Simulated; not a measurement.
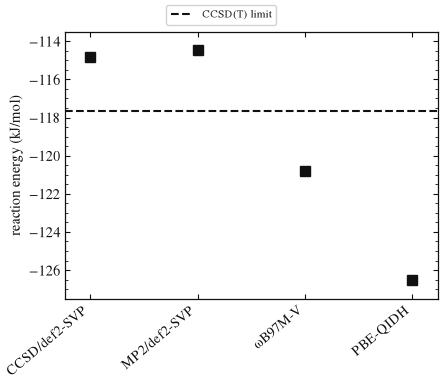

Electronic reaction energy of C₂H₇InO₂ (C[O][InH][O]C) + HBr (Br) → CH₄BrInO (C[O][InH][Br]) + CH₄O (CO) (SMILES in brackets) at several levels (functionals in def2-TZVPP unless a basis is named), isolated molecules at PBE0-D4 triple-zeta geometries, minima by their frequencies, no zero-point or thermal terms. The line is frozen-core CCSD(T) at the basis limit (MP2 extrapolated from triple and quadruple zeta, plus CCSD(T) less MP2 in a smaller set). PBE-QIDH holds a correlation term that converges slowly with the basis, so part of the distance to the limit is basis error. No dispersion term is added to PBE-QIDH. The distance of CCSD/def2-SVP and MP2/def2-SVP to the limit includes basis error. Core potentials past Kr.

> What range do the values span, the line included?

From −126.5 kJ/mol (PBE-QIDH) to −114.5 kJ/mol (MP2/def2-SVP).

> Give the values.

| level | kJ/mol | less CCSD(T) limit |
| --- | --- | --- |
| CCSD/def2-SVP | −114.8 | 2.8 |
| MP2/def2-SVP | −114.5 | 3.2 |
| ωB97M-V | −120.8 | −3.1 |
| PBE-QIDH | −126.5 | −8.9 |
| CCSD(T) limit | −117.7 | 0.0 |

Note: no scalar relativity up to krypton; outer-core shells are correlated without core-valence functions, which makes the correlated values less sure; spin-orbit coupling is left out, and with In it can shift these values; one conformer of each flexible molecule.
